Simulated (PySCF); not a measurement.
# What a change does: single-point calculation on HCl

System: HCl.
Method of run A: RKS PBE0-D4/def2-TZVPP, density fitting (PySCF 2.14.0).

The geometry comes from this level: PBE0-D4/def2-TZVP. Text and figures count atoms from 1; the logs count them from 0 in places.

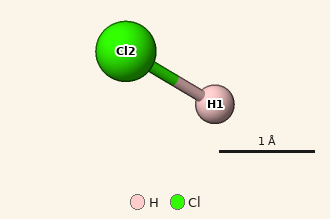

Figure 1. The input geometry (ball-and-stick view, seen at an oblique angle; atoms are numbered from 1 in the order of the input). Bond lengths as drawn: Cl–H 1.28 Å.

Input file, run A:
```python
import json, numpy as np
from pyscf import gto, scf, dft, mp, cc
EV, BOHR = 27.211386245988, 0.529177210903
mol = gto.M(atom="""
H 0.090729 1.929332 0.601518
Cl 1.049030 1.099631 0.431863
""", basis="def2-tzvpp", charge=0, spin=0, max_memory=7225, verbose=0)
def mean_field(mol, dm=None):
    mf = dft.RKS(mol, xc="pbe0").density_fit()
    mf.conv_tol = 1e-9; mf.grids.level = 4
    mf.kernel(dm0=dm)
    if not mf.converged: mf = mf.newton().run(mf.mo_coeff, mf.mo_occ)
    assert mf.converged
    return mf
def d4(mol):
    from pyscf.dispersion.dftd4 import DFTD4Dispersion
    real = gto.M(atom=[(mol.atom_pure_symbol(i), mol.atom_coord(i)) for i in range(2)], unit='B', charge=mol.charge, spin=None, basis='def2-svp', verbose=0)
    r = DFTD4Dispersion(real, xc="pbe0", atm=True).get_dispersion(grad=True); return r["energy"], r["gradient"]
def energy_and_gradient(mol, dm=None):
    mf = mean_field(mol, dm); e, g = d4(mol)
    return mf, (mf.e_tot + e) * EV, (mf.nuc_grad_method().kernel()[:2] + g) * EV / BOHR
out = {}
mf = mean_field(mol); e = d4(mol)[0]
out.update(energy=(mf.e_tot + e) * EV, converged=True, dispersion=e * EV)
out['s2'] = mf.spin_square()[0]; out['nelec'] = mol.nelec
print(f"Total energy {out['energy']:.6f} eV, <S^2> {out['s2']:.4f}")
json.dump(out, open("out.json", "w"), default=float)
```

Command:
```bash
OMP_NUM_THREADS=4 python run.py
```

Hardware: 4 threads of AMD EPYC, 180 GiB of memory available, shared host.

Output (run A):
```
Total energy -12535.350929 eV, <S^2> 0.0000
```

The input of run B differs as follows (lines with − go, lines with + come):
```diff
-    mf = dft.RKS(mol, xc="pbe0").density_fit()
+    mf = dft.RKS(mol, xc="pbe").density_fit()
-    r = DFTD4Dispersion(real, xc="pbe0", atm=True).get_dispersion(grad=True); return r["energy"], r["gradient"]
+    r = DFTD4Dispersion(real, xc="pbe", atm=True).get_dispersion(grad=True); return r["energy"], r["gradient"]
```

Predict how the results change.

The total energies belong to different models, so their difference says nothing on which is more stable or more accurate. The functional changes from PBE0 to PBE.

Output (run B):
```
Total energy -12534.317819 eV, <S^2> 0.0000
```

The two runs side by side:

```csv
quantity,run A,run B
outcome,converged,converged
total energy (hartree),−460.665650,−460.627684
basis functions,56,56
wall time (shared host),3.4 s,3.8 s
```
